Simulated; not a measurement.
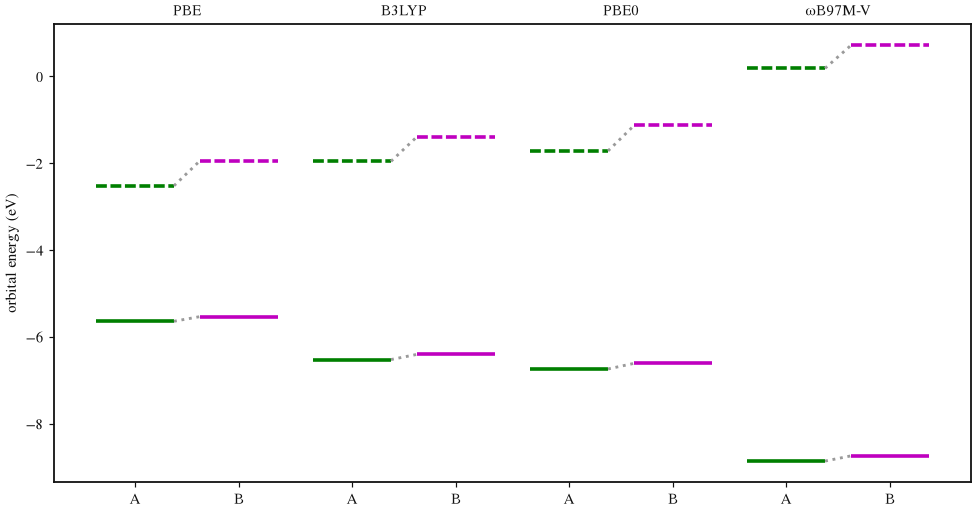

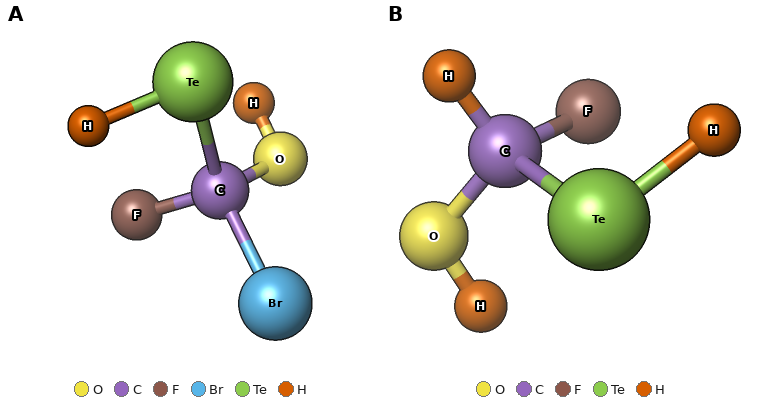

One change: A, CH₂BrFOTe (SMILES O[C@@](F)(Br)[TeH]), becomes B, CH₃FOTe (SMILES O[C@H](F)[TeH]). Br on C is replaced by H. HOMO (solid) and LUMO (dashed) computed in def2-TZVPP at PBE0-D4/def2-TZVP geometries, both minima by their frequencies, gas phase. Empty levels above zero depend strongly on the basis.

What does the change do to HOMO and LUMO?

PBE: the HOMO rises by 0.11 eV, the LUMO rises by 0.58 eV, and the separation goes from 3.12 to 3.59 eV. B3LYP: the HOMO rises by 0.12 eV, the LUMO rises by 0.57 eV, and the separation goes from 4.57 to 5.01 eV. PBE0: the HOMO rises by 0.13 eV, the LUMO rises by 0.59 eV, and the separation goes from 5.02 to 5.48 eV. ωB97M-V: the HOMO rises by 0.12 eV, the LUMO rises by 0.53 eV, and the separation goes from 9.05 to 9.46 eV.

Do the functionals agree on the effect?

They agree on the direction for both levels; the HOMO shift lies between 0.11 and 0.13 eV and the LUMO shift between 0.53 and 0.59 eV, while the separations themselves differ by up to 5.9 eV between functionals.

Note: core potentials past krypton; spin-orbit coupling is left out, and with Te it can shift these values.
